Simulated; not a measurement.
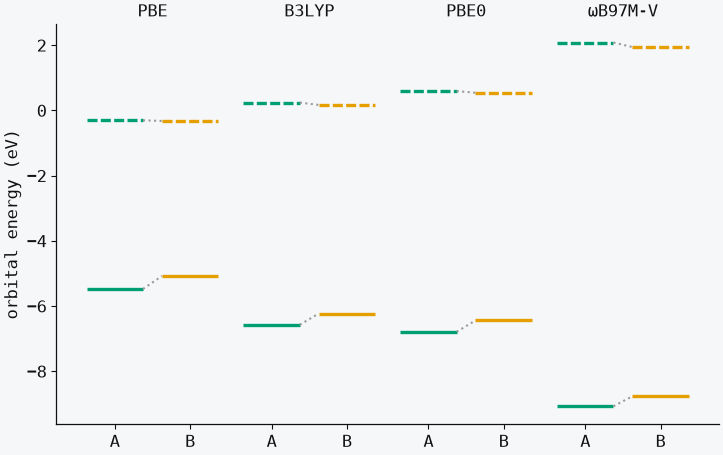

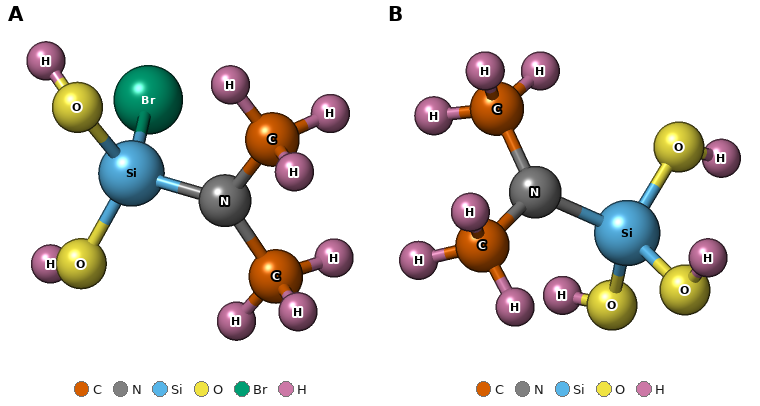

One change: A, C₂H₈BrNO₂Si (SMILES CN(C)[Si](O)(O)Br), becomes B, C₂H₉NO₃Si (SMILES CN(C)[Si](O)(O)O). Br on Si is replaced by OH. HOMO (solid) and LUMO (dashed) computed in def2-TZVPP at PBE0-D4/def2-TZVP geometries, both minima by their frequencies, gas phase. Empty levels above zero depend strongly on the basis.

Q: What does the change do to HOMO and LUMO?

A: PBE: the HOMO rises by 0.40 eV, the LUMO falls by 0.02 eV, and the separation goes from 5.17 to 4.76 eV. B3LYP: the HOMO rises by 0.34 eV, the LUMO falls by 0.07 eV, and the separation goes from 6.81 to 6.40 eV. PBE0: the HOMO rises by 0.35 eV, the LUMO falls by 0.05 eV, and the separation goes from 7.38 to 6.98 eV. ωB97M-V: the HOMO rises by 0.30 eV, the LUMO falls by 0.14 eV, and the separation goes from 11.16 to 10.71 eV.

Q: Do the functionals agree on the effect?

A: They agree on the direction for both levels; the HOMO shift lies between 0.30 and 0.40 eV and the LUMO shift between −0.14 and −0.02 eV, while the separations themselves differ by up to 6.0 eV between functionals.

Caveats: one conformer of each flexible molecule.
